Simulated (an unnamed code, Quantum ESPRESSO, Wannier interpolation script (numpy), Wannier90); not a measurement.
# 1T WS2 monolayer: spin Hall conductivity from Wannier functions

How well does 1T WS2 monolayer turn a charge current into a spin current?

Calculated with the unnamed code; PBE, plane waves, spinors with spin–orbit coupling; Wannier interpolation.

## (1) The structure

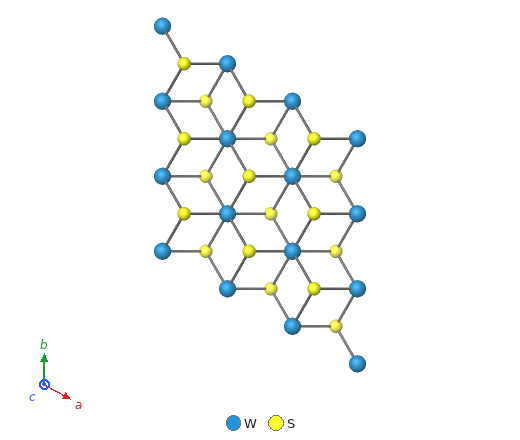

Start, viewed from above; tungsten blue, sulfur yellow. 3×3×1 cells are drawn. Some periodic images of atoms are drawn too.

The cell holds 3 atoms: 1 W and 2 S. Cell: a = 3.663 Å, b = 3.663 Å, c = 16.080 Å, α = 90.0°, β = 90.0°, γ = 120.0°. own sheet built from covalent radii, 13 A of vacuum; start for a relaxation. Vacuum lies along c.

 

## (2) Coarse relaxation

The built sheet is only a guess, so atoms and in-plane cell are relaxed first, cheaply: no spin–orbit coupling and a coarse mesh. The height of the cell is held.

input.yaml

```yaml
crystal:
  lattice:
    - [3.66324, 0.0, 0.0]
    - [-1.83162, 3.172459, 0.0]
    - [0.0, 0.0, 16.08]
  atoms:
    - { symbol: W, position: [0.0, 0.0, 0.5] }
    - { symbol: S, position: [0.33333333, 0.66666667, 0.59580923] }
    - { symbol: S, position: [0.66666667, 0.33333333, 0.40419077] }
kpoints:
  mp_grid: { grid: [5, 5, 1] }
scf:
  occupations: { method: fermi_dirac, width: 0.05 }
  max_iter: 100
hamiltonian:
  xc: pbe
relax:
  adjacent_minimum: "off"
  f_tol: 0.05
  max_steps: 40
  cell: { fix: [c, alpha, beta] }
```

Launch:

```sh
$ dft run input.yaml --threads 4 --pin off --max-ram 10240MiB --backend cpu --events-out ev --progress --plain --runs-dir out
```

Numbers of over 12 decimals in the logs are rounded to 6 here.

Log:

```text
Engine: dft, x86_64-unknown-linux-gnu
Pseudopotentials: kind: paw
Pseudopotential: W, paw, valence charge 14, recommended cutoff 420 eV (normal), W.paw
Pseudopotential: S, paw, valence charge 6, recommended cutoff 420 eV (normal), S.paw
Functional definition: PBE
  parameter kappa = 0.804
  parameter beta = 0.066725
  exchange = pbe_x(kappa = kappa, mu = beta*pi^2/3)
[...]
F+E_penalty+E_count = -12190.51633389 eV   max|allowed force component| = 2.776e-3 eV/Å   (the final SCF, on the basis selected at the relaxed cell)
  cell:  # Å, volume = 146.3690 Å³
    - [3.242023, 0, 0]
    - [-1.621012, 2.807675, 0]
    - [0, 0, 16.08]
  atoms:
    - { symbol: W, position: [0, 0, 0.500000] }
    - { symbol: S, position: [0.333333, 0.666667, 0.596476] }
    - { symbol: S, position: [0.666667, 0.333333, 0.403524] }
[key lines of the parts left out:]
SCF converged after 7 iterations
Free energy (F): -12190.516334 eV
Fermi energy:    0.942890 eV
P = ⅓ Tr σ = -0.0066 GPa (-0.066 kbar)
```

Run time: 15 s. Hardware: 4 threads of Intel Xeon at 2.70GHz, shared host; peak memory 0.45 GiB.

The steps of the relaxation:

```csv
step,energy less that of the first step (eV),largest force component (eV/Å),pressure (GPa),volume (Å³)
1,0.0000,2.1467,-7.47,186.87
2,-0.8336,0.6686,-1.55,174.22
3,-1.1964,0.3438,-0.55,157.34
4,-1.2822,0.0361,0.13,145.07
5,-1.2834,0.0078,-0.04,146.76
6,-1.2836,0.0033,0.00,146.37
7*,-1.2822,0.0028,-0.01,146.37
```

Relaxation steps marked * repeat the geometry before them on a plane-wave basis chosen anew for their cell, so energy and pressure can jump there.

The run keeps the 12 symmetry operations that it works with, so distortions that break them were not tested.

```csv
cell as run,before,after,change
a (Å),3.663,3.242,-11.5 %
b (Å),3.663,3.242,-11.5 %
```

The atoms that moved most (Å, along periodic axes as changes of fractional coordinates times the final cell, across vacuum about the mean position):

```csv
atom,dx,dy,dz,length
S2,0.000,0.000,0.011,0.011
S3,0.000,0.000,-0.011,0.011
```

Final coordinates:

```xyz
3
Lattice="3.2420 0.0000 0.0000 -1.6210 2.8077 0.0000 0.0000 0.0000 16.0800" Properties=species:S:1:pos:R:3
W     0.0000    0.0000    8.0400
S     0.0000    1.8718    9.5913
S     1.6210    0.9359    6.4887
```

## (3) Relaxation

A finer mesh and a tighter force limit carry the relaxation on; a new start also renews the basis for the changed cell.

input.yaml

```yaml
crystal:
  lattice:
    - [3.2420234256, 0.0, 0.0]
    - [-1.6210117128, 2.8076746462, 0.0]
    - [0.0, 0.0, 16.08]
  atoms:
    - { symbol: W, position: [0.0, 0.0, 0.5] }
    - { symbol: S, position: [0.3333333333, 0.6666666667, 0.5964760051] }
    - { symbol: S, position: [0.6666666667, 0.3333333333, 0.4035239949] }
kpoints:
  mp_grid: { grid: [8, 8, 1] }
scf:
  occupations: { method: fermi_dirac, width: 0.05 }
  max_iter: 100
hamiltonian:
  xc: pbe
relax:
  adjacent_minimum: "off"
  f_tol: 0.01
  max_steps: 60
  cell: { fix: [c, alpha, beta] }
```

Log:

```text
[...]
Crystal: 3 atoms, lattice volume = 146.369 Å³
Basis set: ecut = 420 eV, 2921 PW (Γ), exchange–correlation on 48×48×216 points (8 copies of the dense FFT grid, shifted against one another)
Bands: 17, of which v1, the nominal top of the filled ones, is band 13 counted from 1 (12 counted from 0)
Symmetry: 12 space group operations
[...]
k-points: 10 of 64
[...]
0.000000      -0.000000       0.008738
  P = ⅓ Tr σ = 0.0065 GPa (0.065 kbar)
--- Relaxed structure (3 steps of the walk, 3 accepted, 1 SCFs on fresh bases) ---
[...]
cell:  # Å, volume = 143.6979 Å³
    - [3.212305, 0.0, 0]
    - [-1.606153, 2.781938, 0]
    - [0, 0, 16.08]
  atoms:
    - { symbol: W, position: [0, 0, 0.5] }
    - { symbol: S, position: [0.333333, 0.666667, 0.597977] }
    - { symbol: S, position: [0.666667, 0.333333, 0.402023] }
[key lines of the parts left out:]
SCF converged after 5 iterations
Free energy (F): -12190.531012 eV
Fermi energy:    1.412396 eV
```

Run time: 3.6 s. Hardware: 4 threads; peak memory 0.43 GiB.

Step by step:

```
step  energy less that of the first step (eV)  largest force component (eV/Å)  pressure (GPa)  volume (Å³)
   1                                   0.0000                          0.1187           -0.06       146.37
   2                                  -0.0055                          0.0391           -0.07       143.48
   3                                  -0.0056                          0.0023            0.01       143.70
  4*                                  -0.0054                          0.0025            0.01       143.70
```

Relaxation steps marked * repeat the geometry before them on a plane-wave basis chosen anew for their cell, so energy and pressure can jump there.

Forces are held to the 12 operations that the run works with; a distortion that breaks them can't arise in this run.

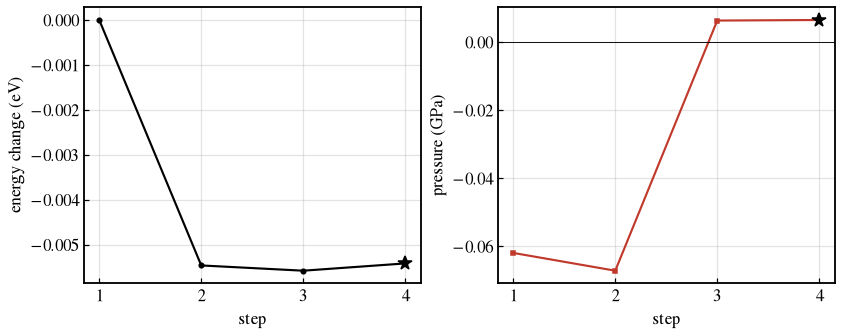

Energy and pressure along the relaxation. Stars mark steps on a basis chosen anew.

| cell as run | before | after | change |
| --- | --- | --- | --- |
| a (Å) | 3.242 | 3.212 | -0.9 % |
| b (Å) | 3.242 | 3.212 | -0.9 % |

The atoms that moved most (Å, along periodic axes as changes of fractional coordinates times the final cell, across vacuum about the mean position):

```csv
atom,dx,dy,dz,length
S2,0.000,0.000,0.024,0.024
S3,0.000,0.000,-0.024,0.024
```

The relaxed structure:

```cif
data_structure
_symmetry_space_group_name_H-M 'P 1'
_symmetry_Int_Tables_number 1
_cell_length_a 3.2123
_cell_length_b 3.2123
_cell_length_c 16.0800
_cell_angle_alpha 90.000
_cell_angle_beta 90.000
_cell_angle_gamma 120.000
_cell_volume 143.70
loop_
_atom_site_label
_atom_site_type_symbol
_atom_site_fract_x
_atom_site_fract_y
_atom_site_fract_z
_atom_site_occupancy
W1 W 0.00000 0.00000 0.50000 1
S2 S 0.33333 0.66667 0.59798 1
S3 S 0.66667 0.33333 0.40202 1
```

## (4) The state with spin–orbit coupling

A spin Hall current needs spin–orbit coupling here, so the states are spinors from the start. The run fixes the density and the energy scale for the windows of the Wannier step. A path through the zone is solved too, as a test for the model.

input.yaml

```yaml
crystal:
  lattice:
    - [3.2123053783, 0.0, 0.0]
    - [-1.6061526891, 2.7819380623, 0.0]
    - [0.0, 0.0, 16.08]
  atoms:
    - { symbol: W, position: [0.0, 0.0, 0.5] }
    - { symbol: S, position: [0.3333333333, 0.6666666667, 0.5979773239] }
    - { symbol: S, position: [0.6666666667, 0.3333333333, 0.4020226761] }
kpoints:
  mp_grid: { grid: [8, 8, 1] }
  band_path:
    path:
      - [0.0, 0.0, 0.0]
      - [0.5, 0.0, 0.0]
      - [0.3333333333, 0.3333333333, 0.0]
      - [0.0, 0.0, 0.0]
    npoints: 15
scf:
  occupations: { method: fermi_dirac, width: 0.05 }
  n_extra_bands: 12
  max_iter: 120
hamiltonian:
  xc: pbe
magnetization:
  noncollinear: true
  spin_orbit: true
output:
  write_bands: true
  eigenvalues: true
checkpoint:
  write: ck
```

Log:

```text
[...]
non-collinear run that drives no moment, with spin-orbit: no starting moment large enough to seed its density (crystal.atoms[].spin), no starting occupations that ask for one, no magnetisation constraint and no magnetic field, so the semilocal B_xc is pinned to zero
Crystal: 3 atoms, lattice volume = 143.698 Å³
Basis set: ecut = 420 eV, 2849 PW (Γ)
Bands: 38, of which v1, the nominal top of the filled ones, is band 26 counted from 1 (25 counted from 0)
Symmetry: 12 space group operations + 12 with time reversal
[...]
k-points: 10 of 64
Projection manifold: j_resolved (fully-relativistic pseudo-atomic orbitals)
[...]
SCF iter   1: F=—  HF=-12215.564824 eV  |F-HF|=—  |Δ(HF+E_count)|=         —  Δρ=2.90e-2  dr2=1.45e0  dr2_m=0.00e0 (ungated)  ethr=3.10e-3  |M|=0.00e0 ∫|m|=0.00e0 μB  |m|>n=0.0e0 m-floor=0.0e0 τ_xc=0.0e0  β_m=1.00  ⟨swp⟩=10.9  Hψ=1248  notcnv=0  defer=18
[...]
spin=Noncollinear: LDOS preconditioning applied to the charge; magnetization (m_x, m_y, m_z) channels mix plain (no charge-response kernel on spin).
SCF iter   2: F=—  HF=-12215.229229 eV  |F-HF|=—  |Δ(HF+E_count)|=   3.36e-1  Δρ=1.29e-2  dr2=4.52e-1  dr2_m=0.00e0 (ungated)  ethr=3.10e-3  |M|=0.00e0 ∫|m|=0.00e0 μB  |m|>n=0.0e0 m-floor=0.0e0 τ_xc=0.0e0  β_m=0.90  ⟨swp⟩=3.6  Hψ=450  notcnv=0  defer=52
[...]
SCF iter   7: F=-12215.157416 eV  HF=-12215.157416 eV  |F-HF|=3.91e-8  |Δ(HF+E_count)|=   6.54e-7  Δρ=7.38e-6  dr2=6.86e-8  dr2_m=0.00e0 (ungated)  ethr=3.85e-10  |M|=0.00e0 ∫|m|=0.00e0 μB  |m|>n=0.0e0 m-floor=0.0e0 τ_xc=0.0e0  ⟨swp⟩=14.8  Hψ=1010  notcnv=0
SCF 1 converged in 7 iterations: F = -12215.157416 eV  dr2 = 6.86e-8
[...]
NSCF: frozen V_eff on 46 k-points
SCF converged after 7 iterations
Magnetization: |M| = 0.0000 μB,  M = (+0.0000, +0.0000, +0.0000) μB
Absolute magnetization: 0.0000 μB (∫|m|)
  site 0: m = (+0.0000, +0.0000, +0.0000) μB, |m| = 0.0000 μB  (R = 1.00 Å)
  site 1: m = (+0.0000, +0.0000, +0.0000) μB, |m| = 0.0000 μB  (R = 1.00 Å)
  site 2: m = (+0.0000, +0.0000, +0.0000) μB, |m| = 0.0000 μB  (R = 1.00 Å)
Free energy (F): -12215.157416 eV
[...]
Internal energy: -12215.142588 eV  (E = F + TS)
E sigma→0 (E₀):  -12215.150002 eV
Entropy (-TS):   -0.014828 eV (-4.943 meV/atom)
Fermi energy:    1.381682 eV
[...]
--- Band table (eV; the first three rows and the last of 10) ---
  k-point 0: bands = [... 22 lower, 0.5881, 0.5881, 0.7270, 0.7270, 0.7991, 0.7991, 0.8584, 0.8584, ... 8 higher]
  k-point 1: bands = [... 22 lower, -0.3412, -0.3412, 0.4222, 0.4222, 1.5055, 1.5055, 1.7459, 1.7459, ... 8 higher]
  k-point 2: bands = [... 22 lower, -0.8213, -0.8213, -0.1406, -0.1406, 2.0242, 2.0242, 2.3534, 2.3534, ... 8 higher]
  k-point 9: bands = [... 22 lower, -2.2760, -2.2760, 1.2991, 1.2991, 2.3506, 2.3506, 2.7522, 2.7522, ... 8 higher]
```

Run time: 13 s. Hardware: 4 threads; peak memory 0.74 GiB; 49 s of CPU time.

Numbers from this step:

```
Fermi energy : 1.382 eV
```

The run, held to time reversal, converged; its Fermi energy lies at 1.38 eV on this program's zero.

## (5) Topological invariants

The run restarts from the converged density, follows the filled states over planes of the zone, and reads parities where the symmetry of the state allows it.

input.yaml, the sections that differ from step 4:

```yaml
kpoints:
  mp_grid: { grid: [8, 8, 1] }
checkpoint:
  read: ck
output:
  topological_invariants: true
# crystal, scf, hamiltonian, magnetization: as in step 4
```

Log:

```text
[...]
Crystal: 3 atoms, lattice volume = 143.698 Å³
Basis set: ecut = 420 eV, 2849 PW (Γ)
Bands: 38, of which v1, the nominal top of the filled ones, is band 26 counted from 1 (25 counted from 0)
Symmetry: 12 space group operations + 12 with time reversal
[...]
k-points: 10 of 64
[...]
--- Topological invariants of the lowest 26 bands, as many as the electrons (of this functional, at the state reached) ---
  two sampled axes: the sheet's index is ν = 1
  bands 26 and 27 are separated throughout the plane, as estimated from the states at the SCF's k-points
  smallest direct gap kept (no minimum is searched for): 0.0381 eV, known to 3.2e-4 eV, at k = (0.0078, 0.9922, 0.0000) in reciprocal vectors
  plane       ν
  k3 = 0      1
[key lines of the parts left out:]
Converged-ψ floor refinement (derivative, response, wavefunction or occupation consumer): ⟨swp⟩=7.3  Hψ=1784  notcnv=0
SCF converged after 3 iterations
Magnetization: |M| = 0.0000 μB,  M = (+0.0000, +0.0000, +0.0000) μB
Free energy (F): -12215.157416 eV
Fermi energy:    1.381579 eV
```

Run time: 19 s. Hardware: 4 threads; peak memory 0.87 GiB.

Planes of the zone:

| normal | place | result |
| --- | --- | --- |
| b3 | centre | ν = 1 |

Odd-parity filled bands at the time-reversal-invariant points:

| k | odd bands |
| --- | --- |
| (0.0, 0.0, 0.0) | 12 |
| (0.0, 0.5, 0.0) | 14 |
| (0.5, 0.0, 0.0) | 14 |
| (0.5, 0.5, 0.0) | 14 |

The Z₂ index is 1: the filled bands are those of a quantum spin Hall system, with protected edge states across the direct gap. But these bands overlap the next ones in energy by 0.54 eV, so the system conducts: the index belongs to the lowest 26 bands, and no quantised response follows.

## (6) The Wannier set

Hall sums need up to millions of k-points, far too many to solve directly. Wannier functions carry the Hamiltonian from a coarse mesh to any point. States in the frozen window are kept exactly on the mesh, and the wide outer window gives the s and p orbitals states to project on.

Trial orbitals: W 6s, W 5d, S 3s and S 3p (28 spinor functions). The windows are counted from the Fermi energy of the run before: outer to 11.4 eV above it, frozen to 3.0 eV.

Edit input.yaml of step 5 so:

```diff
@@ -23,2 +23,10 @@
 output:
-  topological_invariants: true
+  wannier:
+    kmesh: [5, 5, 1]
+    projections:
+      - { species: W, l: s, shell: 6 }
+      - { species: W, l: d, shell: 5 }
+      - { species: S, l: s, shell: 3 }
+      - { species: S, l: p, shell: 3 }
+    seedname: w
+    disentanglement: { window: [-14.2, 12.76], frozen_window: [-14.2, 4.38] }
```

Log:

```text
[...]
Crystal: 3 atoms, lattice volume = 143.698 Å³
Basis set: ecut = 420 eV, 2849 PW (Γ)
Bands: 38, of which v1, the nominal top of the filled ones, is band 26 counted from 1 (25 counted from 0)
Symmetry: 12 space group operations + 12 with time reversal
[...]
k-points: 10 of 64
Projection manifold: j_resolved (fully-relativistic pseudo-atomic orbitals)
[...]
SCF iter   3: F=-12215.157416 eV  HF=-12215.157416 eV  |F-HF|=6.77e-10  |Δ(HF+E_count)|=   1.55e-9  Δρ=7.97e-7  dr2=1.44e-9  dr2_m=0.00e0 (ungated)  ethr=4.80e-11  |M|=0.00e0 ∫|m|=0.00e0 μB  |m|>n=0.0e0 m-floor=0.0e0 τ_xc=0.0e0  ⟨swp⟩=1.0  Hψ=556  notcnv=0
SCF 1 converged in 3 iterations: F = -12215.157416 eV  dr2 = 1.44e-9
[...]
WARN: eigensolver did not converge (k=0): 4 band(s) unlocked after 20 sweeps at ethr=1.34e-12 eV (storage-precision floor; scheduled 1.00e-12 eV) (lowest unlocked band 34, counted from 0; max residual 6.71e-4 eV among the unlocked bands, 6.71e-4 eV over every band; other slots of this pass that fall short are told together in one closing line; warning suppressed until the next SCF loop or pass starts)
WARN: eigensolver did not converge in 7 slots of this pass, the one above among them; of largest residual over every band (k=4): 4 band(s) unlocked (lowest unlocked band 34, counted from 0; max residual 1.35e-3 eV among the unlocked bands, 1.35e-3 eV over every band); of lowest unlocked band (k=0): band 34
the Wannier pass solved 7 of the 25 points of its mesh, and has the states at the others by symmetry: states obtained by the crystal's operations at points that were solved too leave a residual of 3.18e-13 eV (read by the count's bands and the next), within 1.11e-5 eV
[...]
SCF converged after 3 iterations
Magnetization: |M| = 0.0000 μB,  M = (+0.0000, +0.0000, +0.0000) μB
Absolute magnetization: 0.0000 μB (∫|m|)
  site 0: m = (+0.0000, +0.0000, +0.0000) μB, |m| = 0.0000 μB  (R = 1.00 Å)
  site 1: m = (+0.0000, +0.0000, +0.0000) μB, |m| = 0.0000 μB  (R = 1.00 Å)
  site 2: m = (+0.0000, +0.0000, +0.0000) μB, |m| = 0.0000 μB  (R = 1.00 Å)
Free energy (F): -12215.157416 eV
[...]
Internal energy: -12215.142587 eV  (E = F + TS)
E sigma→0 (E₀):  -12215.150001 eV
Entropy (-TS):   -0.014829 eV (-4.943 meV/atom)
Fermi energy:    1.381579 eV
[...]
--- Band table (eV; the first three rows and the last of 10) ---
  k-point 0: bands = [... 22 lower, 0.5880, 0.5880, 0.7269, 0.7269, 0.7991, 0.7991, 0.8582, 0.8582, ... 8 higher]
  k-point 1: bands = [... 22 lower, -0.3413, -0.3413, 0.4222, 0.4222, 1.5054, 1.5054, 1.7458, 1.7458, ... 8 higher]
  k-point 2: bands = [... 22 lower, -0.8214, -0.8214, -0.1406, -0.1406, 2.0241, 2.0241, 2.3533, 2.3533, ... 8 higher]
  k-point 9: bands = [... 22 lower, -2.2761, -2.2761, 1.2990, 1.2990, 2.3505, 2.3505, 2.7521, 2.7521, ... 8 higher]
```

The job ended after 15 s (4 threads; peak memory 0.72 GiB; 52 s of CPU time).

The run warns that some states missed the solver's threshold; the test on the path below shows whether that reached the model.

The run wrote the overlaps, projections and energies for the next step.

[end of part 1 of 2]

[Logs and program files are shortened in this print: banners, set-up blocks, solver, clock and traceback lines can be left out without a mark of their own.]

[Logs are printed without paths, hosts, clocks, repeated set-up lines and the standing remarks that a program may print on its own settings, such as how far it seeks lower states.]

[Hosts, paths, dates, database ids (printed as entryN), source tags and the programs' standing remarks are cut or masked in the printed files.]

[Where a cell is said to come from a database of computed structures, the database is the Materials Project.]

[Lattice constants of own cells that a recipe calls measured were typed without a cited source.]

[This study's Quantum ESPRESSO runs used version 7.5.]
